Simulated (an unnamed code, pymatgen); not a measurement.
**Powder indexing, worked**

Radiation: neutrons of λ = 2.52 Å. One phase. It contains Co, Fe, S and O.

Calculated pattern (pymatgen): kinematic powder neutron diffraction, constant wavelength, bound coherent scattering lengths of natural elements, Lorentz factor 1/(sin² θ cos θ), nuclear scattering alone, no thermal factor. Listed are lines of intensity 1 or more between 0° and 150°.

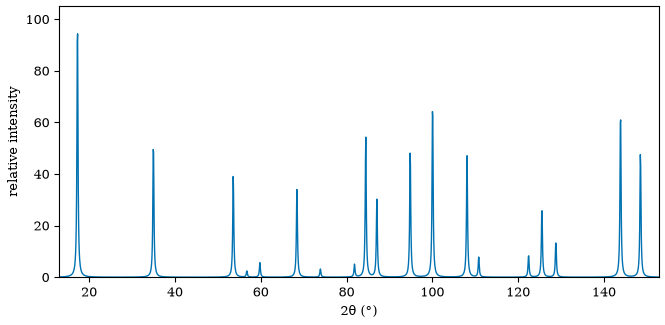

2θ in degrees (relative intensity): 17.287 (100), 34.985 (53), 53.599 (11), 53.605 (29), 56.763 (2.4), 59.806 (5.6), 68.439 (6.2), 68.444 (29), 73.906 (3.2), 81.863 (4.9), 84.480 (55), 87.061 (4.6), 87.075 (26), 94.847 (50), 100.060 (68), 108.081 (21), 108.086 (27), 110.812 (7.7), 122.433 (8.7), 125.538 (27), 128.775 (3.4), 128.799 (11), 143.863 (65), 148.453 (1.5), 148.489 (13), 148.516 (36)

Q: What are the crystal system, the lattice parameters and the possible space groups?

The lines index on tetragonal axes, where 1/d² = (h² + k²)/a² + l²/c². Least squares over the listed lines gives 1/a² = 0.071161 and 1/c² = 0.014227 Å⁻².

| 2θ (°) | 1/d² obs | hkl | 1/d² calc |
| --- | --- | --- | --- |
| 17.287 | 0.01423 | 001 | 0.01423 |
| 34.985 | 0.05691 | 002 | 0.05691 |
| 53.599 | 0.12804 | 003 | 0.12804 |
| 53.605 | 0.12807 | 102 | 0.12807 |
| 56.763 | 0.14232 | 110 | 0.14232 |
| 59.806 | 0.15655 | 111 | 0.15655 |
| 68.439 | 0.19920 | 103 | 0.19921 |
| 68.444 | 0.19923 | 112 | 0.19923 |
| 73.906 | 0.22763 | 004 | 0.22763 |
| 81.863 | 0.27036 | 113 | 0.27037 |
| 84.480 | 0.28465 | 200 | 0.28464 |
| 87.061 | 0.29879 | 104 | 0.29879 |
| 87.075 | 0.29887 | 201 | 0.29887 |
| 94.847 | 0.34155 | 202 | 0.34155 |
| 100.060 | 0.36995 | 114 | 0.36996 |
| 108.081 | 0.41269 | 203 | 0.41269 |
| 108.086 | 0.41271 | 212 | 0.41271 |
| 110.812 | 0.42684 | 105 | 0.42684 |

(The table shows the first 18 lines; the rest index alike.) Cell: a = 3.7487 Å, c = 8.3838 Å; volume 117.8 Å³.

In the true structure no condition holds for general hkl: the lattice is primitive. Further conditions: hk0: h+k=2n (conditions on zones mark glide planes, those on rows screw axes). Absences alone leave P4/n and P4/nmm; intensities must choose among them.

The lines alone don't give the cell's content. In the model, 2 formula units of FeCoSO fill the cell, 14.7 Å³ a site, density 4.59 g/cm³.

The pattern was computed from this structure, FeCoSO, P4/nmm (no. 129, origin choice 1):

| site | atom | x | y | z |
| --- | --- | --- | --- | --- |
| 2b | Co | 1/2 | 1/2 | 1/2 |
| 2a | Fe | 0 | 0 | 0 |
| 2c | S | 0 | 1/2 | 0.6377 |
| 2c | O | 0 | 1/2 | 0.0813 |

The structure is made up (other elements in a known structure type) and was relaxed with DFT (PBE) in that symmetry; it need not be stable.

What the underlying runs cost (FeCoSO), all on 4 threads of AMD EPYC 9R45 (Zen 5), shared host:

| program | run | level | atoms | k-mesh | cutoff | wall time |
| --- | --- | --- | --- | --- | --- | --- |
| pymatgen | neutron powder pattern | – | – | – | – | 0.71 s |
| unnamed code | cell relaxation | PBE, spin-polarised | 8 | 7×7×3 | 420 eV | 43 s |

[A formula made up here can match a known compound.]
